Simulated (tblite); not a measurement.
# C2Cl2O (SMILES ClC1=C(Cl)O1) at GFN1-xTB

Aim: the electronic atomisation energy of C2Cl2O at GFN1-xTB, from 4 runs. 

Program for the calculation: tblite 0.8.0.

17 further runs of the same task are left out: 1 that didn't finish, 16 set aside as unsound or not needed.

## Step 1: The molecule

C2Cl2O: 5 atoms, total charge 0, spin state singlet. As SMILES, `ClC1=C(Cl)O1`. Geometry: optimised at GFN1-xTB.

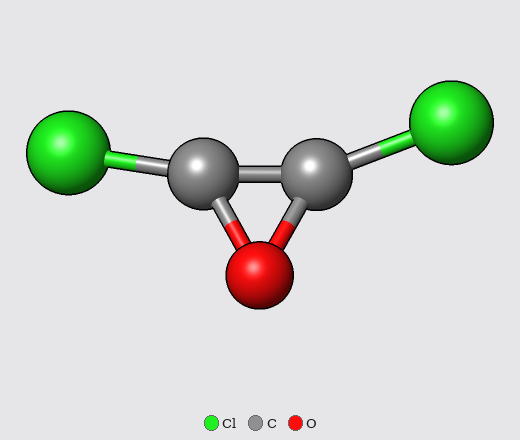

The structure, seen from a chosen angle (chlorine green, carbon grey, oxygen red).

## Step 2: The harmonic vibrations at GFN1-xTB

geom.xyz

```xyz
5
start geometry
Cl     0.672104     0.681830     2.069331
C      0.299411     0.109480     0.564820
C     -0.304472     0.040171    -0.573685
Cl    -0.668754     0.411218    -2.141868
O      0.001711    -1.242689     0.081392
```

run.py

```python
# GFN1-xTB harmonic vibrations
import json
import numpy as np
from tblite.interface import Calculator
from tblite.interface import symbols_to_numbers
from ase.data import atomic_masses

symbols = list(map(str, np.loadtxt("geom.xyz", skiprows=2, usecols=0, dtype=str, ndmin=1)))
numbers = np.array(symbols_to_numbers(symbols))
positions = np.loadtxt("geom.xyz", skiprows=2, usecols=(1, 2, 3), ndmin=2) / 0.52917721

xtb = Calculator("GFN1-xTB", numbers, positions, charge=0, uhf=0)
xtb.set("verbosity", 0)
xtb.set("accuracy", 0.01)
wfn = xtb.singlepoint()
h = 0.005  # bohr
n = positions.size
H, D = np.zeros((n, n)), np.zeros((n, 3))
for a in range(n):
    g, d = [], []
    for sign in (1, -1):
        x = positions.ravel().copy()
        x[a] += sign * h
        xtb.update(x.reshape(-1, 3))
        y = xtb.singlepoint()
        g.append(y.get('gradient').ravel())
        d.append(y.get('dipole'))
    H[a], D[a] = (g[0] - g[1]) / (2 * h), (d[0] - d[1]) / (2 * h)
mass = np.repeat(atomic_masses[numbers], 3)
H = (H + H.T) / 2 / np.sqrt(np.outer(mass, mass))
# project out translations and rotations
com = positions - atomic_masses[numbers] @ positions / atomic_masses[numbers].sum()
T = [np.tile(v, len(numbers)) for v in np.eye(3)] + [np.cross(com, v).ravel() for v in np.eye(3)]
U, sv, _ = np.linalg.svd((np.array(T) * np.sqrt(mass)).T)
Q = U[:, (sv > 1e-3 * sv.max()).sum():]
w, V = np.linalg.eigh(Q.T @ H @ Q)
freq = np.sign(w) * np.sqrt(np.abs(w)) * 5140.487
inten = (((Q @ V).T / np.sqrt(mass)) @ D) ** 2
inten = inten.sum(axis=1) * 974.88
print(f"E = {wfn.get('energy'):.8f} Eh, max gradient {np.abs(wfn.get('gradient')).max():.2e} Eh/bohr")
print("mode   frequency/cm^-1   IR/(km/mol)")
for i, (v, s) in enumerate(zip(freq, inten), 1):
    print(f"{i:4d} {v:14.2f} {s:14.3f}")
zpe = freq[freq > 0].sum() / 2 / 219474.63
print(f"imaginary modes: {(freq < -10).sum()}, zero-point energy {zpe:.6f} Eh = {zpe * 627.5095:.4f} kcal/mol")
out = {k: np.asarray(wfn.get(k)).tolist() for k in ("energy", "gradient", "charges", "dipole", "orbital-energies", "orbital-occupations")}
out.update(symbols=symbols, positions=(positions * 0.529177210903).tolist(), frequencies=freq.tolist(), intensities=inten.tolist(), zpe=zpe)
json.dump(out, open("results.json", "w"))
```

On the command line:

```
$ python run.py
```

The program printed:

```text
E = -17.28786801 Eh, max gradient 5.92e-06 Eh/bohr
mode   frequency/cm^-1   IR/(km/mol)
   1          20.46          7.817
   2         135.67          1.301
   3         189.23          2.257
   4         278.71         14.159
   5         385.38          9.830
   6         520.47          1.953
   7         939.50        131.773
   8        1150.11        141.719
   9        1947.82          9.137
imaginary modes: 0, zero-point energy 0.012683 Eh = 7.9589 kcal/mol
```

Wall time 0.33 s (1 thread of Intel Xeon at 2.70GHz, shared host).

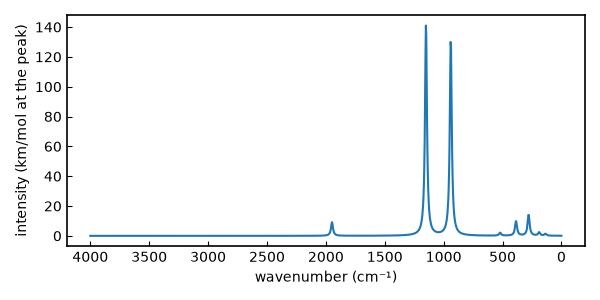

Harmonic infrared spectrum, unscaled, lines broadened by 10 cm⁻¹.

## Step 3: The C atom: a single-point energy at GFN1-xTB

job.py

```python
import json
import numpy as np
from ase import Atoms
from tblite.ase import TBLite
from ase.units import kJ, mol as mol_
from ase.units import Debye

system = Atoms(
    symbols=["C"],
    positions=[
        [0.000000, 0.000000, 0.000000],
    ],
)
start = system.get_positions()

system.calc = TBLite(
    method="GFN1-xTB",
    multiplicity=3,
    accuracy=0.1,
    spin_polarization=1.0,
)
print(f"Potential energy: {system.get_potential_energy() / (kJ / mol_):.6f} kJ/mol")
print(f"Dipole: {np.linalg.norm(system.get_dipole_moment()) / Debye:.4f} D")
print("Charges:", np.round(system.get_charges(), 4))
json.dump(dict(energy=system.get_potential_energy(), forces=system.get_forces().tolist(), dipole=system.get_dipole_moment().tolist(), charges=system.get_charges().tolist(),
               symbols=system.get_chemical_symbols(), start=start.tolist(), final=system.positions.tolist()), open("results.json", "w"))
```

Run the same way, it converges to -1.78467 Eh (log not shown).

## Step 4: The Cl atom: the energy at GFN1-xTB

script.py

```python
import json
import numpy as np
from ase import Atoms
from tblite.ase import TBLite
from ase.units import kJ, mol as mol_
from ase.units import Debye

atoms = Atoms(
    symbols=["Cl"],
    positions=[
        [0.000000, 0.000000, 0.000000],
    ],
)
start = atoms.get_positions()

atoms.calc = TBLite(
    method="GFN1-xTB",
    multiplicity=2,
    accuracy=0.1,
    spin_polarization=1.0,
    verbosity=0,
)
print(f"Energy: {atoms.get_potential_energy() / (kJ / mol_):.6f} kJ/mol")
print(f"Dipole: {np.linalg.norm(atoms.get_dipole_moment()) / Debye:.4f} D")
print("Charges:", np.round(atoms.get_charges(), 4))
json.dump(dict(energy=atoms.get_potential_energy(), forces=atoms.get_forces().tolist(), dipole=atoms.get_dipole_moment().tolist(), charges=atoms.get_charges().tolist(),
               symbols=atoms.get_chemical_symbols(), start=start.tolist(), final=atoms.positions.tolist()), open("results.json", "w"))
```

Run the same way, it converges to -4.17438 Eh (log not shown).

## Step 5: The O atom: a single-point energy at GFN1-xTB

xtb_job.py

```python
import json
import numpy as np
from ase import Atom, Atoms
from tblite.ase import TBLite
from ase.units import kcal, mol as mol_
from ase.units import Debye

atoms = Atoms([
    Atom("O", (0.000000, 0.000000, 0.000000)),
])
start = atoms.get_positions()

atoms.calc = TBLite(
    method="GFN1-xTB",
    multiplicity=3,
    accuracy=0.1,
    spin_polarization=1.0,
)
print(f"E: {atoms.get_potential_energy() / (kcal / mol_):.6f} kcal/mol")
print(f"Dipole: {np.linalg.norm(atoms.get_dipole_moment()) / Debye:.4f} D")
for a, q in zip(atoms, atoms.get_charges()):
    print(f"{a.symbol}{a.index + 1} {q:+.4f}")
json.dump(dict(energy=atoms.get_potential_energy(), forces=atoms.get_forces().tolist(), dipole=atoms.get_dipole_moment().tolist(), charges=atoms.get_charges().tolist(),
               symbols=atoms.get_chemical_symbols(), start=start.tolist(), final=atoms.positions.tolist()), open("results.json", "w"))
```

Run the same way, it converges to -4.40654 Eh (log not shown).

## Step 6: Results

At GFN1-xTB:

```
                             quantity         value
               molecule: total energy  -17.28787 Eh
              molecule: dipole moment        3.09 D
                molecule: HOMO energy     -10.59 eV
                molecule: LUMO energy      -7.72 eV
              molecule: HOMO–LUMO gap       2.87 eV
   molecule: largest force on an atom    0.000 eV/Å
 molecule: lowest harmonic wavenumber       20 cm⁻¹
molecule: highest harmonic wavenumber     1948 cm⁻¹
          molecule: zero-point energy   33.3 kJ/mol
                 C atom: total energy   -1.78467 Eh
                C atom: dipole moment        0.00 D
     C atom: largest force on an atom    0.000 eV/Å
                Cl atom: total energy   -4.17438 Eh
               Cl atom: dipole moment        0.00 D
    Cl atom: largest force on an atom    0.000 eV/Å
                 O atom: total energy   -4.40654 Eh
                O atom: dipole moment        0.00 D
     O atom: largest force on an atom    0.000 eV/Å
        electronic atomisation energy     26.211 eV
```

What this shows: Taking the molecule apart into free atoms costs 26.21 eV (604 kcal/mol), before zero-point energy and without spin-orbit coupling. Tight-binding and semi-empirical models aren't fitted to free atoms, so this value can be far from the true one. All 9 modes (molecule) are real, though the softest (20 cm⁻¹) is within numerical noise. Mulliken charges (molecule) run from -0.50 on O5 to +0.25 on C2.
